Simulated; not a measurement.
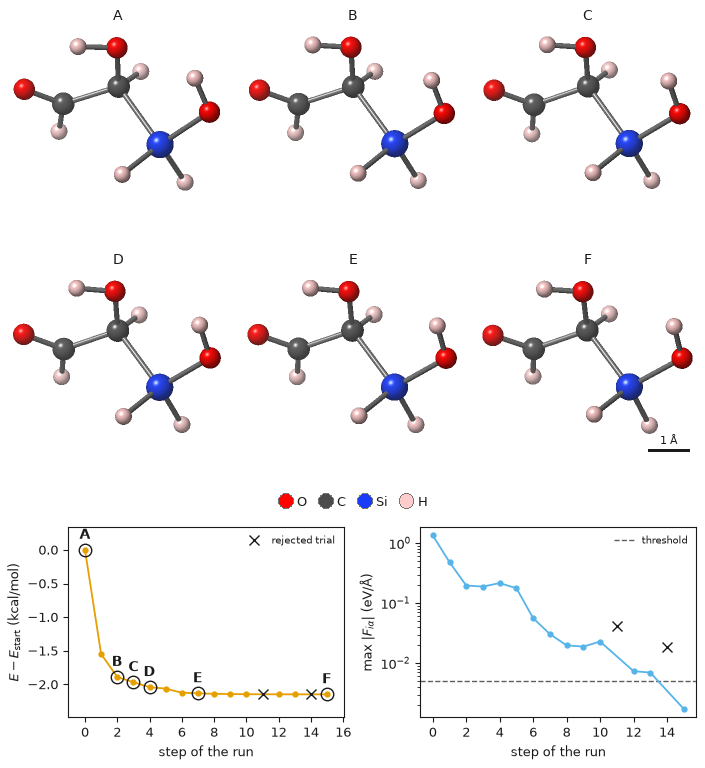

Frames of a relaxation of C₂H₆O₃Si, marked on the history of the run. A ball-and-stick model, seen at a tilt.

The start comes from PBE-D4/def2-SVP.

Computed with RKS PBE0-D4/def2-TZVP. (force threshold 0.005 eV/Å; at most 150 steps)

**What happens along the run?**

After 13 accepted moves (15 points after the start) the energy has fallen by 2.15 kcal/mol. Largest force component: 1.3 eV/Å at the start, 0.0017 eV/Å at the end. The line search rejected the trial steps at points 11, 14 of the run, counted from 0. An H atom moves most after the best rigid fit: 0.26 Å. By element the largest moves are H 0.26 Å, O 0.14 Å, C 0.06 Å, Si 0.05 Å. Near-neighbour distances that change, for instance: O–Si 1.675 → 1.638 Å, C–Si 1.945 → 1.915 Å, H–O 0.992 → 0.972 Å, C–H 1.127 → 1.107 Å. Bond angles that change, for instance: Si–O–H 108.3° → 114.6°, C–Si–O 103.2° → 106.6°, C–O–H 102.8° → 105.0°. The run took 24 s on 4 threads of AMD EPYC 9R45 96-Core (shared host). From step 0 to 2: an H atom moves most (0.08 Å), energy −1.89 kcal/mol. From step 2 to 3: an H atom moves most (0.06 Å), energy −0.08 kcal/mol. From step 3 to 4: an H atom moves most (0.04 Å), energy −0.07 kcal/mol. From step 4 to 7: an H atom moves most (0.07 Å), energy −0.09 kcal/mol. From step 7 to 15: an H atom moves most (0.05 Å), energy −0.02 kcal/mol.

```
step  E − E(0), kcal/mol  largest force component, eV/Å      note
   0                0.00                         1.3453          
   1               -1.55                         0.4812          
   2               -1.89                         0.1966          
   3               -1.97                         0.1889          
   4               -2.04                         0.2160          
   5               -2.06                         0.1772          
   6               -2.12                         0.0562          
   7               -2.13                         0.0305          
   8               -2.14                         0.0198          
   9               -2.14                         0.0189          
  10               -2.15                         0.0229          
  11               -2.15                         0.0420  rejected
  12               -2.15                         0.0074          
  13               -2.15                         0.0070          
  14               -2.15                         0.0189  rejected
  15               -2.15                         0.0017
```
